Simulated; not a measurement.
# Ge wire along [111], 24 atoms a period, H-terminated: bands under strain, part 3 of 4

What gap, if any, does the Ge wire along [111], 24 atoms a period, H-terminated have, and how does it change under strain?

DFT PBE, plane waves, PAW; relaxation of a wire's period (the session's first sound run).

So far, band gap (eV): step 3 (bands of the perfect wire) 2.47.

## 4. At a strained period, period over the relaxed period 0.96, k-mesh 1×1×7

This step: DFT PBE, plane waves, PAW; relaxation at a fixed period.

The period is set to 0.96 times the relaxed one and the atoms relax within it: strain changes bond lengths and angles, which shifts the bands against each other. Against the first PBE run of this kind, the mesh along the wire has 7 points against 9.

The cell differs from the one that the last finished run ended in (c 9.941 → 9.544 Å).

The input, input.yaml:

```yaml
crystal:
  lattice:
    - [15.457, 0.0, 0.0]
    - [0.0, 16.796, 0.0]
    - [0.0, 0.0, 9.5435324914]
  atoms:
    - { symbol: Ge, position: [0.303236838, 0.639546401, 0.99999444] }
    - { symbol: Ge, position: [0.43186495, 0.431947546, 0.996953748] }
    - { symbol: Ge, position: [0.562921318, 0.640833807, 0.996953651] }
    - { symbol: Ge, position: [0.301482603, 0.640474495, 0.246071997] }
    - { symbol: Ge, position: [0.433067727, 0.433834563, 0.245989582] }
    - { symbol: Ge, position: [0.561741897, 0.638930669, 0.24599062] }
    - { symbol: Ge, position: [0.691098135, 0.433466043, 0.246003197] }
    - { symbol: H, position: [0.561889755, 0.277869544, 0.28057562] }
    - { symbol: H, position: [0.772922129, 0.614245137, 0.280560818] }
    - { symbol: H, position: [0.219114306, 0.598392595, 0.298815806] }
    - { symbol: H, position: [0.29987891, 0.72715846, 0.298820757] }
    - { symbol: H, position: [0.350781632, 0.390056956, 0.297481612] }
    - { symbol: H, position: [0.561802453, 0.726400576, 0.297481582] }
    - { symbol: H, position: [0.773006473, 0.389941839, 0.298957972] }
    - { symbol: Ge, position: [0.430713416, 0.57181662, 0.330890368] }
    - { symbol: Ge, position: [0.562173058, 0.365209893, 0.332375606] }
    - { symbol: Ge, position: [0.6908762, 0.570345814, 0.33237655] }
    - { symbol: Ge, position: [0.430455244, 0.571950025, 0.580430953] }
    - { symbol: Ge, position: [0.565025266, 0.364612133, 0.5801271] }
    - { symbol: Ge, position: [0.692863392, 0.56838088, 0.580129987] }
    - { symbol: H, position: [0.219487165, 0.558575229, 0.623505818] }
    - { symbol: H, position: [0.286754722, 0.423758185, 0.606693142] }
    - { symbol: H, position: [0.365297173, 0.298369707, 0.607593337] }
    - { symbol: H, position: [0.337524709, 0.746755256, 0.623553352] }
    - { symbol: H, position: [0.474483275, 0.190909712, 0.64152615] }
    - { symbol: H, position: [0.49802013, 0.760585389, 0.606677241] }
    - { symbol: H, position: [0.65525895, 0.760661812, 0.607617002] }
    - { symbol: H, position: [0.811002817, 0.727445887, 0.641458108] }
    - { symbol: H, position: [0.653803137, 0.329730632, 0.624300598] }
    - { symbol: H, position: [0.770079629, 0.515071415, 0.624316571] }
    - { symbol: Ge, position: [0.298520032, 0.507998619, 0.666972156] }
    - { symbol: Ge, position: [0.452568392, 0.278571781, 0.675376026] }
    - { symbol: Ge, position: [0.424650598, 0.709070921, 0.666975611] }
    - { symbol: Ge, position: [0.560740284, 0.502732606, 0.665026024] }
    - { symbol: Ge, position: [0.717576362, 0.701036131, 0.675359258] }
    - { symbol: Ge, position: [0.302799924, 0.502554696, 0.913755921] }
    - { symbol: Ge, position: [0.437001261, 0.29286887, 0.919202108] }
    - { symbol: Ge, position: [0.431939372, 0.708386153, 0.913755263] }
    - { symbol: Ge, position: [0.562006067, 0.502059502, 0.914412298] }
    - { symbol: Ge, position: [0.696372054, 0.706279592, 0.919194021] }
    - { symbol: H, position: [0.221601224, 0.68293832, 0.945267238] }
    - { symbol: H, position: [0.69331738, 0.346550813, 0.946251818] }
    - { symbol: H, position: [0.774002557, 0.475173804, 0.946260678] }
    - { symbol: H, position: [0.220708914, 0.459049396, 0.966476013] }
    - { symbol: H, position: [0.354784586, 0.248442508, 0.967033588] }
    - { symbol: H, position: [0.431828654, 0.795564519, 0.966464191] }
    - { symbol: H, position: [0.515297914, 0.252194845, 0.987580335] }
    - { symbol: H, position: [0.697083678, 0.794013718, 0.967049151] }
    - { symbol: H, position: [0.773796743, 0.66420086, 0.987553104] }
    - { symbol: Ge, position: [0.691571457, 0.433219892, 0.999145247] }
kpoints:
  mp_grid: { grid: [1, 1, 7] }
  band_path: { path: ["Γ", Z], npoints: 90 }
scf:
  occupations: { method: fermi_dirac, width: 0.05 }
hamiltonian:
  xc: pbe
relax:
  max_steps: 40
  f_tol: 0.02
output:
  stress: true
```

On the command line:

```bash
$ dft run input.yaml --threads 4 --pin off --max-ram 16384MiB --backend cpu --events-out ev --progress --plain --runs-dir out
```

Numbers of over 12 decimals in the logs are rounded to 6 here.

Log:

```text
Warning: output.stress: scf.convergence.dr2_threshold = 1e-7 eV (the SCF's general default) is looser than the 5e-9 eV advised for a printed stress (1e-10 eV for each atom of the cell: 50). What an SCF threshold leaves in a stress goes as its square root, and in the free energy as the threshold itself, and one threshold admits the most on a small cell: [figures from the program's tests cut] Every solve of this run an [...]
[...]
Crystal: 50 atoms, lattice volume = 2477.652 Å³
Basis set: ecut = 420 eV, 48373 PW (Γ), exchange–correlation on 216×240×128 points (8 copies of the dense FFT grid, shifted against one another)
Bands: 231, of which v1, the nominal top of the filled ones, is band 181 counted from 1 (180 counted from 0)
Symmetry: 1 space group operations
[...]
k-points: 4 of 7 (time reversal used)
[...]
SCF iter   1: F=—  HF=-103486.096804 eV  |F-HF|=—  |Δ(HF+E_count)|=         —  Δρ=1.09e-3  dr2=3.96e-2  ethr=1.77e-3  ⟨swp⟩=7.0  Hψ=3878  notcnv=0  defer=5
[...]
SCF iter   6: F=-103486.104568 eV  HF=-103486.104570 eV  |F-HF|=1.27e-6  |Δ(HF+E_count)|=   3.02e-5  Δρ=1.04e-5  dr2=5.80e-6  ethr=2.76e-9  ⟨swp⟩=2.8  Hψ=2862  notcnv=0
SCF 1 converged in 6 iterations: F = -103486.104568 eV  dr2 = 5.80e-6
[...]
relax step   1: F+E_penalty+E_count = -103486.10456829 eV  Δ(F+E_penalty+E_count) = +0.000e0 eV  max|allowed force component| = 6.462e-1 eV/Å  Δτ_max = 0.0000 Å  (6 SCF iters, dr2 threshold 1.00e-5 eV, accepted)
[...]
SCF iter   7: F=-103486.464576 eV  HF=-103486.464577 eV  |F-HF|=5.69e-7  |Δ(HF+E_count)|=   1.51e-6  Δρ=9.62e-6  dr2=3.54e-6  ethr=7.21e-9  ⟨swp⟩=4.0  Hψ=2484  notcnv=0
SCF 2 converged in 7 iterations: F = -103486.464576 eV  dr2 = 3.54e-6
relax step   2: F+E_penalty+E_count = -103486.46457628 eV  Δ(F+E_penalty+E_count) = -3.600e-1 eV  max|allowed force component| = 1.624e-1 eV/Å  Δτ_max = 0.1402 Å  (7 SCF iters, dr2 threshold 2.61e-5 eV, accepted)
SCF iter   1: F=—  HF=-103486.495404 eV  |F-HF|=—  |Δ(HF+E_count)|=         —  Δρ=2.29e-3  dr2=7.04e-2  ethr=2.24e-4  ⟨swp⟩=3.0  Hψ=1412  notcnv=0  defer=164
[...]
SCF iter   7: F=-103486.483500 eV  HF=-103486.483501 eV  |F-HF|=7.22e-8  |Δ(HF+E_count)|=   1.97e-7  Δρ=3.06e-6  dr2=3.31e-7  ethr=4.56e-10  ⟨swp⟩=4.0  Hψ=2548  notcnv=0
SCF 3 converged in 7 iterations: F = -103486.483500 eV  dr2 = 3.31e-7
relax step   3: F+E_penalty+E_count = -103486.48350044 eV  Δ(F+E_penalty+E_count) = -1.892e-2 eV  max|allowed force component| = 7.698e-2 eV/Å  Δτ_max = 0.0601 Å  (7 SCF iters, dr2 threshold 1.65e-6 eV, accepted)
[...]
relax step   4: F+E_penalty+E_count = -103486.49047799 eV  Δ(F+E_penalty+E_count) = -6.978e-3 eV  max|allowed force component| = 2.110e-2 eV/Å  Δτ_max = 0.0222 Å  (7 SCF iters, accepted)
[...]
relax step   5: F+E_penalty+E_count = -103486.49314843 eV  Δ(F+E_penalty+E_count) = -2.670e-3 eV  max|allowed force component| = 8.931e-3 eV/Å  Δτ_max = 0.0375 Å  (7 SCF iters, accepted)
SCF iter   1: F=—  HF=-103486.496644 eV  |F-HF|=—  |Δ(HF+E_count)|=         —  Δρ=1.10e-3  dr2=1.70e-2  ethr=4.57e-5  ⟨swp⟩=4.0  Hψ=1653  notcnv=0  defer=164
[...]
SCF iter   7: F=-103486.494024 eV  HF=-103486.494024 eV  |F-HF|=5.63e-9  |Δ(HF+E_count)|=   7.22e-9  Δρ=1.33e-6  dr2=5.67e-8  ethr=2.76e-11  ⟨swp⟩=3.0  Hψ=2676  notcnv=0
SCF 6 converged in 7 iterations: F = -103486.494024 eV  dr2 = 5.67e-8
relax step   6: F+E_penalty+E_count = -103486.49402390 eV  Δ(F+E_penalty+E_count) = -8.755e-4 eV  max|allowed force component| = 9.507e-3 eV/Å  Δτ_max = 0.0379 Å  (7 SCF iters, accepted)
[...]
the band table was solved once a step of the walk had ended and its energy, with any forces and stress, was formed, with the checks that follow a solve (4264 applications of the Hamiltonian). They found nothing against the state; the energy, forces and stress were not computed again (output.eigenvalues in the input reference)
[...]
SCF converged after 7 iterations
Free energy (F): -103486.494024 eV
[...]
Internal energy: -103486.494024 eV  (E = F + TS)
E sigma→0 (E₀):  -103486.494024 eV
Fermi energy:    -0.853670 eV
[...]
--- Forces (eV/Å), atoms counted from 1 ---
  atom   1  Ge    -0.00125485     0.00075928     0.00061591
  atom   2  Ge     0.00225394     0.00078673     0.00066804
  atom   3  Ge     0.00040393    -0.00234533     0.00069050
  atom   4  Ge    -0.00311180     0.00177774    -0.00011297
  atom   5  Ge     0.00014841    -0.00720274    -0.00029126
  atom   6  Ge     0.00633486     0.00347138    -0.00028559
  atom   7  Ge    -0.00575227     0.00335428     0.00353009
  atom   8  H     -0.00053235    -0.00042904    -0.00066498
  atom   9  H      0.00013426     0.00067378    -0.00065330
  atom  10  H     -0.00017591     0.00121760     0.00171516
  atom  11  H     -0.00113317    -0.00048900     0.00173216
  atom  12  H     -0.00088385     0.00208970    -0.00211820
  atom  13  H     -0.00226545    -0.00030051    -0.00214026
  atom  14  H      0.00195320    -0.00112596     0.00236112
  atom  15  Ge     0.00083398    -0.00043605    -0.00228071
  atom  16  Ge    -0.00564156     0.00534845    -0.00181286
  atom  17  Ge    -0.00752777     0.00222474    -0.00184437
  atom  18  Ge    -0.00454023     0.00259334     0.00003757
  atom  19  Ge     0.00146121     0.00379475    -0.00325874
  atom  20  Ge    -0.00253322    -0.00315328    -0.00326061
  atom  21  H     -0.00125558    -0.00224769    -0.00141094
  atom  22  H     -0.00134224     0.00172487    -0.00066328
  atom  23  H      0.00060551     0.00237939    -0.00017510
  atom  24  H      0.00133152     0.00221204    -0.00145343
  atom  25  H      0.00200584    -0.00103808     0.00021971
  atom  26  H     -0.00219644     0.00030937    -0.00067318
  atom  27  H     -0.00175495    -0.00168716    -0.00018386
  atom  28  H      0.00189538    -0.00119177     0.00018450
  atom  29  H     -0.00197235    -0.00317378     0.00200607
  atom  30  H      0.00178558     0.00329068     0.00201221
  atom  31  Ge     0.00042972     0.00077516     0.00032941
  atom  32  Ge     0.00950733    -0.00388846     0.00233457
  atom  33  Ge    -0.00042500    -0.00072302     0.00034869
  atom  34  Ge     0.00143961    -0.00087405    -0.00016893
  atom  35  Ge     0.00803276    -0.00627135     0.00234195
  atom  36  Ge     0.00842139     0.00079911     0.00137220
  atom  37  Ge    -0.00214783    -0.00066787     0.00562392
  atom  38  Ge     0.00351669    -0.00769419     0.00139172
  atom  39  Ge    -0.00080907     0.00048376    -0.00119289
  atom  40  Ge    -0.00051816     0.00217174     0.00560571
  atom  41  H     -0.00112692     0.00061810    -0.00094811
  atom  42  H      0.00054866    -0.00179265    -0.00018153
  atom  43  H      0.00183592     0.00043550    -0.00016907
  atom  44  H      0.00039938    -0.00134537     0.00059994
  atom  45  H     -0.00225654     0.00429606    -0.00177905
  atom  46  H      0.00137699     0.00029096     0.00058107
  atom  47  H     -0.00526186    -0.00319597    -0.00348185
  atom  48  H     -0.00483814    -0.00019228    -0.00176320
  atom  49  H      0.00018512     0.00612583    -0.00347333
  atom  50  Ge     0.00443588    -0.00255954     0.00015801
  max |Σ_I F_I| component: 2.08e-5 eV/Å
--- Stress (GPa, compression-positive) ---
       -0.001489      -0.000541       0.000373
       -0.000541      -0.000099      -0.000194
        0.000373      -0.000194       0.641366
  P = ⅓ Tr σ = 0.2133 GPa (2.133 kbar)
--- Band table (eV) ---
  k-point 0: bands = [... 177 lower, -2.9716, -2.9477, -2.8875, -2.1308, 0.6178, 0.6648, 0.7953, 0.8444, ... 46 higher]
  k-point 1: bands = [... 177 lower, -2.9862, -2.8740, -2.8724, -2.2134, 0.5933, 0.6332, 0.7743, 0.8138, ... 46 higher]
  k-point 2: bands = [... 177 lower, -3.0075, -2.8681, -2.8086, -2.4624, 0.5543, 0.5883, 0.6994, 0.7179, ... 46 higher]
  k-point 3: bands = [... 177 lower, -3.0024, -2.8727, -2.8444, -2.7928, 0.4659, 0.5623, 0.6316, 0.7053, ... 46 higher]
--- Relaxed structure (6 steps of the walk, 6 accepted, 0 SCFs on fresh bases) ---
  F+E_penalty+E_count = -103486.49402390 eV   max|allowed force component| = 9.507e-3 eV/Å
  atoms:
    - { symbol: Ge, position: [0.300153, 0.641189, 0.998060] }
    - { symbol: Ge, position: [0.429040, 0.431549, 0.996688] }
    - { symbol: Ge, position: [0.561891, 0.643291, 0.996689] }
    - { symbol: Ge, position: [0.300896, 0.640785, 0.252434] }
    - { symbol: Ge, position: [0.434742, 0.432138, 0.252258] }
    - { symbol: Ge, position: [0.564178, 0.638446, 0.252261] }
    - { symbol: Ge, position: [0.696578, 0.430552, 0.244097] }
    - { symbol: H, position: [0.564387, 0.276628, 0.271821] }
    - { symbol: H, position: [0.775341, 0.612872, 0.271802] }
    - { symbol: H, position: [0.220521, 0.597545, 0.311927] }
    - { symbol: H, position: [0.301372, 0.726458, 0.311941] }
    - { symbol: H, position: [0.355108, 0.388162, 0.314889] }
    - { symbol: H, position: [0.565751, 0.723899, 0.314901] }
    - { symbol: H, position: [0.777723, 0.387431, 0.302738] }
    - { symbol: Ge, position: [0.431862, 0.571208, 0.330106] }
    - { symbol: Ge, position: [0.566613, 0.363167, 0.329321] }
    - { symbol: Ge, position: [0.695020, 0.567826, 0.329320] }
    - { symbol: Ge, position: [0.429580, 0.572414, 0.584492] }
    - { symbol: Ge, position: [0.566889, 0.363012, 0.584695] }
    - { symbol: Ge, position: [0.695304, 0.567702, 0.584696] }
    - { symbol: H, position: [0.218089, 0.556976, 0.610508] }
    - { symbol: H, position: [0.288383, 0.423140, 0.596052] }
    - { symbol: H, position: [0.366853, 0.296350, 0.592914] }
    - { symbol: H, position: [0.338308, 0.748655, 0.610573] }
    - { symbol: H, position: [0.475361, 0.188889, 0.633749] }
    - { symbol: H, position: [0.499393, 0.759602, 0.596007] }
    - { symbol: H, position: [0.657930, 0.760438, 0.592947] }
    - { symbol: H, position: [0.813342, 0.727761, 0.633657] }
    - { symbol: H, position: [0.654416, 0.329374, 0.638641] }
    - { symbol: H, position: [0.770721, 0.514767, 0.638663] }
    - { symbol: Ge, position: [0.295988, 0.506942, 0.661799] }
    - { symbol: Ge, position: [0.451650, 0.275961, 0.670372] }
    - { symbol: Ge, position: [0.424368, 0.711616, 0.661803] }
    - { symbol: Ge, position: [0.560552, 0.502836, 0.663949] }
    - { symbol: Ge, position: [0.719574, 0.703080, 0.670349] }
    - { symbol: Ge, position: [0.298978, 0.502654, 0.916747] }
    - { symbol: Ge, position: [0.431651, 0.291595, 0.921754] }
    - { symbol: Ge, position: [0.429941, 0.711386, 0.916748] }
    - { symbol: Ge, position: [0.560543, 0.502841, 0.919021] }
    - { symbol: Ge, position: [0.694907, 0.711179, 0.921747] }
    - { symbol: H, position: [0.219256, 0.684186, 0.937646] }
    - { symbol: H, position: [0.691552, 0.347360, 0.928094] }
    - { symbol: H, position: [0.772360, 0.476167, 0.928105] }
    - { symbol: H, position: [0.217943, 0.460264, 0.977893] }
    - { symbol: H, position: [0.347897, 0.250237, 0.972862] }
    - { symbol: H, position: [0.429303, 0.797167, 0.977875] }
    - { symbol: H, position: [0.508381, 0.251110, 0.997573] }
    - { symbol: H, position: [0.691974, 0.798601, 0.972892] }
    - { symbol: H, position: [0.771371, 0.670242, 0.997527] }
    - { symbol: Ge, position: [0.692861, 0.432532, 0.989732] }
```

It took 42 min on 4 threads of Arm Neoverse V1, shared host; peak memory 12 GiB; 2.8 h of CPU time.

The steps of the relaxation:

| step | energy less that of the first step (eV) | largest force component (eV/Å) |
| --- | --- | --- |
| 1 | 0.0000 | 0.6462 |
| 2 | -0.3600 | 0.1624 |
| 3 | -0.3789 | 0.0770 |
| 4 | -0.3859 | 0.0211 |
| 5 | -0.3886 | 0.0089 |
| 6 | -0.3895 | 0.0095 |

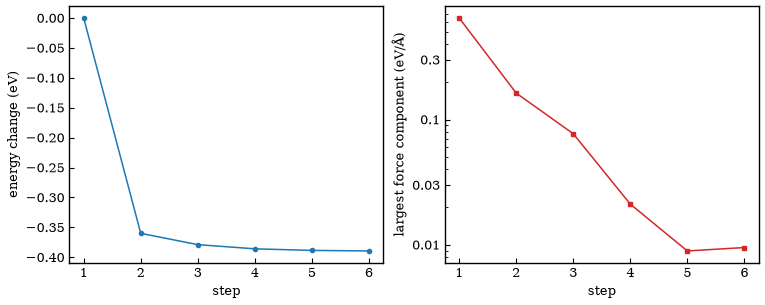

Energy and largest force along the relaxation.

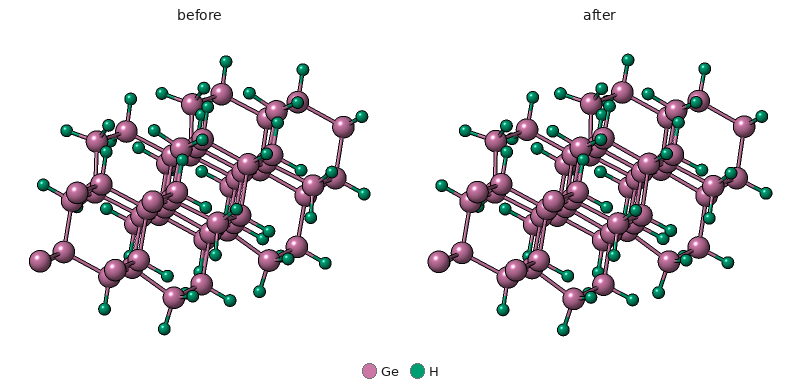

Before and after, at one scale.

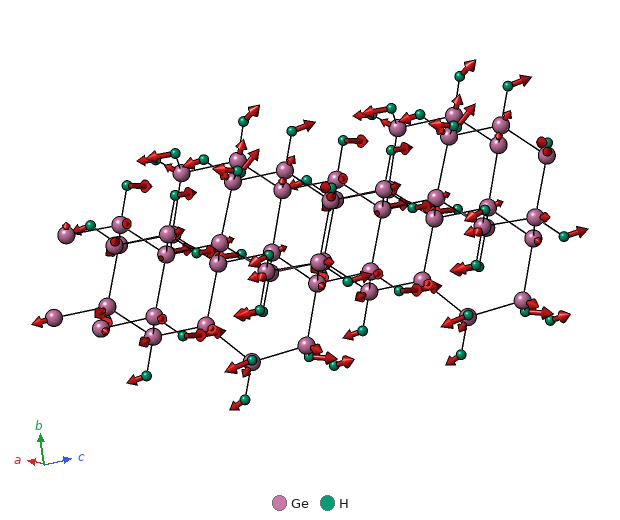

Displacements in the relaxation, exaggerated; the longest in the cell stands for 0.18 Å. 1×1×2 cells are drawn. Some periodic images of atoms are drawn too.

The atoms that moved most (Å):

| atom | dx | dy | dz | length |
| --- | --- | --- | --- | --- |
| H13 | 0.061 | -0.042 | 0.166 | 0.182 |
| H12 | 0.067 | -0.032 | 0.166 | 0.182 |
| H42 | -0.027 | 0.014 | -0.173 | 0.176 |
| H43 | -0.025 | 0.017 | -0.173 | 0.176 |
| H23 | 0.024 | -0.034 | -0.140 | 0.146 |
| H27 | 0.041 | -0.004 | -0.140 | 0.146 |
| H47 | -0.107 | -0.018 | 0.095 | 0.144 |
| H49 | -0.037 | 0.101 | 0.095 | 0.144 |

Numbers from this step:

```
band gap : 2.577 eV
```

The electronic bands at the labelled points (eV, zero at the Fermi level; v1 is the highest filled band, c1 the lowest empty one):

| point | v4 | v3 | v2 | v1 | c1 | c2 | c3 | c4 |
| --- | --- | --- | --- | --- | --- | --- | --- | --- |
| Γ | -2.12 | -2.09 | -2.03 | -1.28 | 1.47 | 1.52 | 1.65 | 1.70 |
| Z | -2.15 | -2.09 | -2.02 | -1.94 | 1.30 | 1.41 | 1.48 | 1.58 |

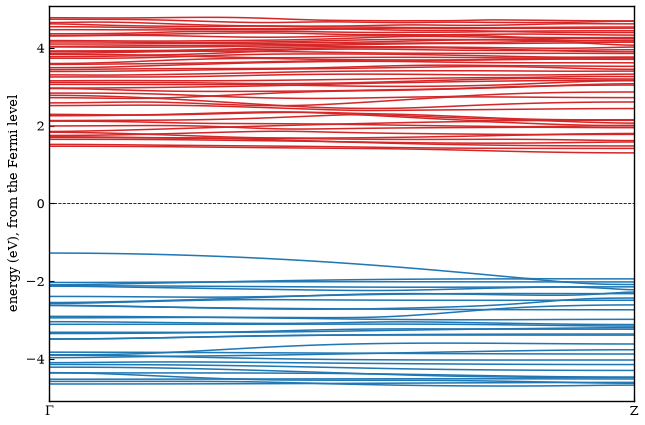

Electronic bands along the path; lines of filled and empty bands in two colours.

The gap is 2.58 eV, against 2.47 eV under PBE at the relaxed period.

## 5. Strain along the wire, period over the relaxed period 0.98, k-mesh 1×1×7

The period is set to 0.98 times the relaxed one and the atoms relax within it: strain changes bond lengths and angles, which shifts the bands against each other. Against the first PBE run of this kind, the mesh along the wire has 7 points against 9.

The cell differs from the one that the last finished run ended in (c 9.544 → 9.742 Å).

input.yaml: that of step 4 with these lines changed.

```diff
@@ -4,3 +4,3 @@
     - [0.0, 16.796, 0.0]
-    - [0.0, 0.0, 9.5435324914]
+    - [0.0, 0.0, 9.742356085]
   atoms:
```

Log:

```text
[...]
Crystal: 50 atoms, lattice volume = 2529.269 Å³
Basis set: ecut = 420 eV, 49415 PW (Γ), exchange–correlation on 216×240×144 points (8 copies of the dense FFT grid, shifted against one another)
Bands: 231, of which v1, the nominal top of the filled ones, is band 181 counted from 1 (180 counted from 0)
Symmetry: 1 space group operations
[...]
- { symbol: Ge, position: [0.561426, 0.502371, 0.916354] }
    - { symbol: Ge, position: [0.695957, 0.708363, 0.920894] }
[...]
- { symbol: H, position: [0.430759, 0.796147, 0.971892] }
    - { symbol: H, position: [0.512627, 0.251790, 0.992523] }
    - { symbol: H, position: [0.695034, 0.795834, 0.970958] }
    - { symbol: H, position: [0.772851, 0.666522, 0.992483] }
    - { symbol: Ge, position: [0.692358, 0.432800, 0.994650] }
[key lines of the parts left out:]
SCF converged after 7 iterations
Free energy (F): -103486.646870 eV
Fermi energy:    -0.985394 eV
P = ⅓ Tr σ = 0.1055 GPa (1.055 kbar)
```

Elapsed: 43 min, on 4 threads; peak memory 12 GiB; 2.8 h of CPU time.

The steps of the relaxation:

| step | energy less that of the first step (eV) | largest force component (eV/Å) |
| --- | --- | --- |
| 1 | 0.0000 | 0.2830 |
| 2 | -0.0827 | 0.0482 |
| 3 | -0.0867 | 0.0351 |
| 4 | -0.0881 | 0.0215 |
| 5 | -0.0891 | 0.0062 |

The atoms that moved most (Å):

| atom | dx | dy | dz | length |
| --- | --- | --- | --- | --- |
| H42 | -0.011 | 0.004 | -0.084 | 0.085 |
| H43 | -0.009 | 0.007 | -0.084 | 0.085 |
| H13 | 0.023 | -0.016 | 0.078 | 0.083 |
| H12 | 0.026 | -0.012 | 0.078 | 0.083 |
| H21 | -0.013 | -0.017 | -0.065 | 0.068 |
| H30 | 0.007 | 0.000 | 0.068 | 0.068 |
| H29 | 0.003 | -0.006 | 0.068 | 0.068 |
| H24 | 0.008 | 0.020 | -0.065 | 0.068 |

The gap is 2.53 eV, against 2.47 eV under PBE at the relaxed period.

(Continued in part 4 of 4.)

[Logs are printed without paths, hosts, clocks, repeated set-up lines and the standing remarks that a program may print on its own settings, such as how far it seeks lower states.]

[Hosts, paths, dates, database ids (printed as entryN), source tags and the programs' standing remarks are cut or masked in the printed files.]
